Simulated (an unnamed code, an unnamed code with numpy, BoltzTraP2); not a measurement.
# SiGeC2 (invented, CuAu-ordered zincblende type): gap against pressure, fitted and tested on a withheld row

System: SiGeC2 (invented, CuAu-ordered zincblende type), 1 Si, 1 Ge and 2 C in the cell, space group P-4m2. Cell as run: a = 3.156, b = 3.156, c = 4.453 Å, angles 90.0, 90.0, 90.0°, 4 atoms. From the study “SiGeC2 (invented, CuAu-ordered zincblende type): band edges against volume”.

Method: DFT PBEsol, scalar-relativistic, plane waves, PAW (unnamed code). Settings shared by all rows: cutoff 420 eV, 8×8×6 k-mesh. A parabola through the 4 points from -10.5 to 6.6 GPa with the conduction minimum at M gives a gap of 1.38 eV and a slope of -3 meV/GPa at zero pressure. Semilocal functionals usually give gaps that are too small, and light masses that are too light along with them. Spin–orbit coupling is left out, which can shift and split bands of the heavier elements. The structure was built on a prototype and is not known to exist; its stability against other structures was not tested.

Computed values, one withheld:

```csv
pressure (GPa),gap (eV)
-10.53,1.4145
-5.67,1.3988
0,1.3802
6.6,1.3620
14.3,1.3418
26.56,?
45.89,1.2722
```

Q: Choose a law, fit it, and give the withheld gap (pressure = 26.56 GPa).

**Law.** While the same band edges bound the gap, it moves smoothly with the deformation; a parabola in x, the pressure holds the slope and its change. In symbols, E_g = c0 + c1 x + c2 x², with gap in eV.

**Fit.** Least squares on 6 rows gives c0 = 1.3812, c1 = -0.0029896 and c2 = 1.3421e-5.

```csv
pressure (GPa),computed,fit,computed − fit
-10.53,1.4145,1.41417,0.00033
-5.67,1.3988,1.39858,0.00022
0,1.3802,1.38120,-0.00100
6.6,1.3620,1.36205,-0.00005
14.3,1.3418,1.34119,0.00061
45.89,1.2722,1.27227,-0.00007
```

The slope at x = 0 is -0.00299 eV per GPa.

**Prediction.** At pressure = 26.56 GPa the law predicts 1.31126 eV. The computed value is 1.3122 eV, 0.00094 above the prediction (0.1 % of it). The row lies between fitted rows, so this is an interpolation. The miss is 1.9 times the rms residual of the fit, 0.00051.

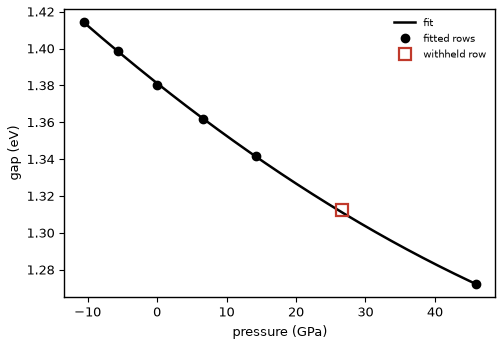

The rows, the fitted law and the withheld row.

Measured cost of this study's runs, whether or not they are used above (PBEsol, SiGeC2, 4 atoms), all on 4 threads of Arm Neoverse V2, shared host:

| program | run | k-mesh | cutoff | dense mesh | runs | wall time |
| --- | --- | --- | --- | --- | --- | --- |
| unnamed code | SCF | 6×6×4 | 420 eV | – | 1 | 0.64 s |
| unnamed code | cell relaxation | 6×6×4 | 420 eV | – | 1 | 3.2 s |
| unnamed code | cell relaxation | 8×8×6 | 420 eV | – | 8 | 3.2 to 6.5 s each |
| unnamed code | SCF, dense-mesh levels and bands, from a saved state | 8×8×6 | 420 eV | 14×14×10 | 7 | 4.5 to 5.1 s each |
| unnamed code | SCF and states at listed k-points, from a saved state | 8×8×6 | 420 eV | – | 9 | 1.7 to 4 s each |
| BoltzTraP2 | BoltzTraP2 interpolation and integration | – | – | 14×14×10 | 6 | 3.4 to 4.7 s each |

[Launcher and loader lines and one remark on files are left out of these logs.]

[Logs are printed without paths, hosts, clocks, repeated set-up lines and the standing remarks that a program may print on its own settings, such as how far it seeks lower states.]

[Hosts, paths, dates, database ids (printed as entryN), source tags and the programs' standing remarks are cut or masked in the printed files.]
